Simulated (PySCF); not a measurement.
## Electronic structure of C₄H₇OS (doublet) in real space

```tsv
atom	x (Å)	y (Å)	z (Å)
C	-1.5481	-0.4618	0.0974
C	-0.1529	-0.2780	-0.5093
C	0.9415	-0.9488	0.2332
S	1.5054	0.4946	1.0704
O	2.9257	0.7807	0.8789
C	0.4204	1.1308	-0.3197
H	-1.5495	-0.1407	1.1362
H	-2.2783	0.1249	-0.4553
H	-1.8410	-1.5080	0.0568
H	-0.1999	-0.5851	-1.5629
H	1.0166	-1.9809	0.5191
H	-0.2821	1.9020	-0.0179
H	1.0380	1.4706	-1.1446
```

Geometry: GFN2-xTB.

All numbers below come from UKS B3LYP, pcH-1 on C H O S, non-relativistic, mean-field spin-orbit, GIAO (PySCF 2.14.0, density-fitted response routines).

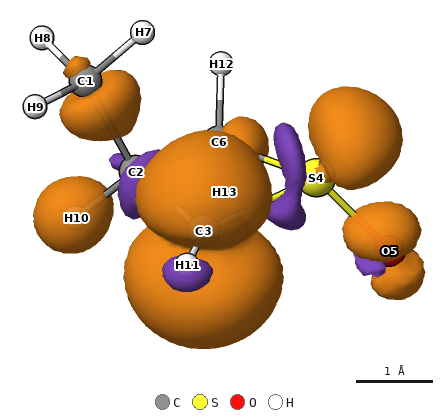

Figure 1. Isosurfaces of the spin density at +0.02 (orange) and −0.02 e/Å³ (purple), seen at an oblique angle.

> Describe the spin distribution.

The unpaired spin (1 electron) lies mostly on C3 (about 0.6) and S4 (about 0.1), in electrons by Hirshfeld's partition.

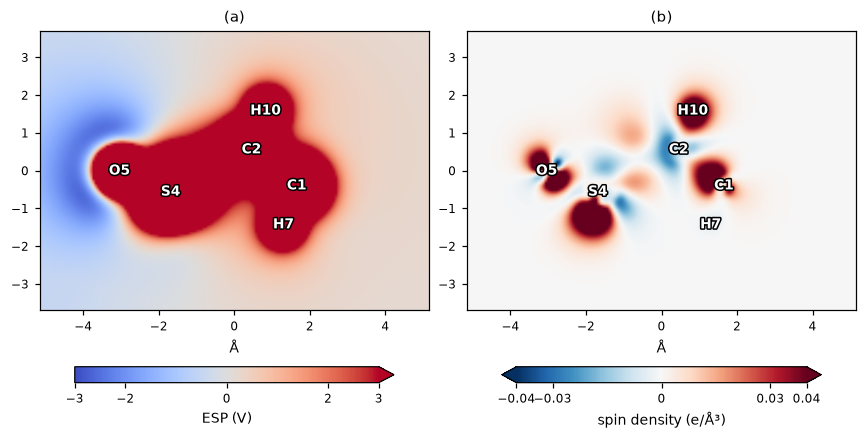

Figure 2. (a) molecular electrostatic potential; (b) spin density (α minus β) on the plane of atoms C2, C1 and H7.

> Interpret the plot.

- The plane passes through C, S, O and H nuclei.
- In this plane, outside the dense part of the molecule, the potential is most negative (−2.6 V) near O5.

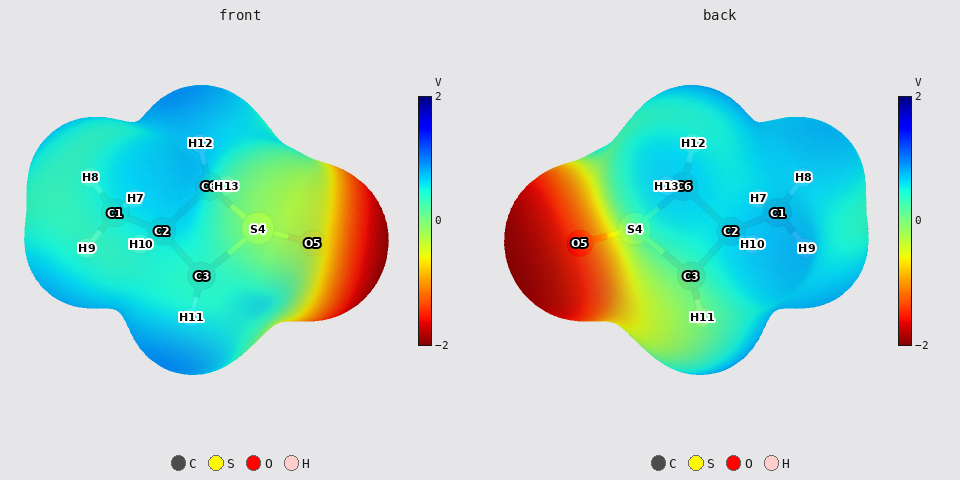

Figure 3. The electrostatic potential painted on the density surface at 0.001 e/bohr³, seen from the front and from behind; red is negative and blue positive.

> Describe the electrostatic potential map.

The most negative region (about −1.9 V) lies over O5, the most positive (about +0.9 V) over H11 and H12. O5 is a likely acceptor of a hydrogen bond.

The PySCF run behind this (13 atoms in its input) took 47 s of wall time on one thread of Arm Neoverse V2, with a peak memory of 0.9 GiB. The host was shared with other jobs.
